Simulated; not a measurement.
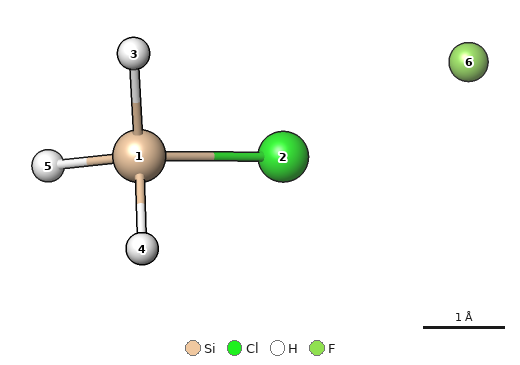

SiH$_{3}$ClF (multiplicity 2), before the relaxation. The picture is a ball-and-stick view, seen at a tilt.

The run was meant to prepare an end point of a later path (reaction) calculation, from a guessed geometry; whether the relaxed structure still is that end point isn't judged here.

The calculation used an electronic-structure code, UKS BHLYP-D4/def2-SVP.

The input:
```yaml
crystal:
  periodic: [false, false, false]
  atoms:
    - { symbol: Si, position_ang: [-0.037732, 0.0, -0.043142] }
    - { symbol: Cl, position_ang: [-0.462882, 0.0, 2.02217] }
    - { symbol: H, position_ang: [1.42854, 0.0, -0.212487] }
    - { symbol: H, position_ang: [-0.633239, 1.213353, -0.632259] }
    - { symbol: H, position_ang: [-0.633239, -1.213352, -0.632259] }
    - { symbol: F, position_ang: [0.339952, 0.0, 4.599378] }
magnetization:
  spin_polarized: true
  initial_magnetization: 1
basis:
  gaussian: { orbitals: def2-SVP }
hamiltonian:
  xc: { name: BHLYP }
  dispersion: d4
relax:
  f_tol: 0.03
  max_steps: 50
output:
  orbitals: {}
```

Command:
```bash
dft run input.yaml --threads 1 --pin off --max-ram 2048MiB --backend cpu --events-out ev --progress --plain --runs-dir out
```

Q: Where does the relaxation end?

A: After 11 geometry steps the energy has fallen by 2.59 kcal/mol. Largest force component: 0.65 eV/Å at the start, 0.029 eV/Å at the end. The largest move after the best rigid fit is that of F6, 1.36 Å. By element the largest moves are F 1.36 Å, H 0.82 Å, Cl 0.76 Å, Si 0.28 Å. Near-neighbour distances that change, for instance: Si1–Cl2 2.109 → 2.081 Å, Si1–H3 1.476 → 1.471 Å.

Final geometry:

```xyz
6

Si   -0.0887    0.0000    0.2372
Cl   -1.2220    0.0000    1.9825
H     1.3364    0.0000    0.6008
H    -0.4395    1.2104   -0.5287
H    -0.4395   -1.2104   -0.5287
F     0.8548    0.0000    3.3383
```

The end point in the same view:

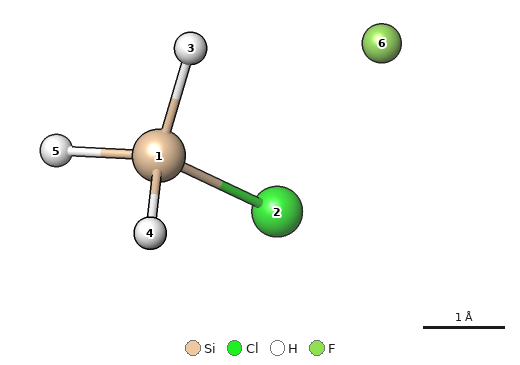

Limits of the set-up: the start holds two separate molecules, 2.7 Å apart at their closest, whose relative position is a soft coordinate.

Run time: the BHLYP-D4/def2-SVP relaxation behind this (6 atoms in its input) took 87 s (wall time) on one thread of Arm Neoverse V1, with a peak memory of 0.17 GiB. The host was shared with other jobs. The program was a development build.
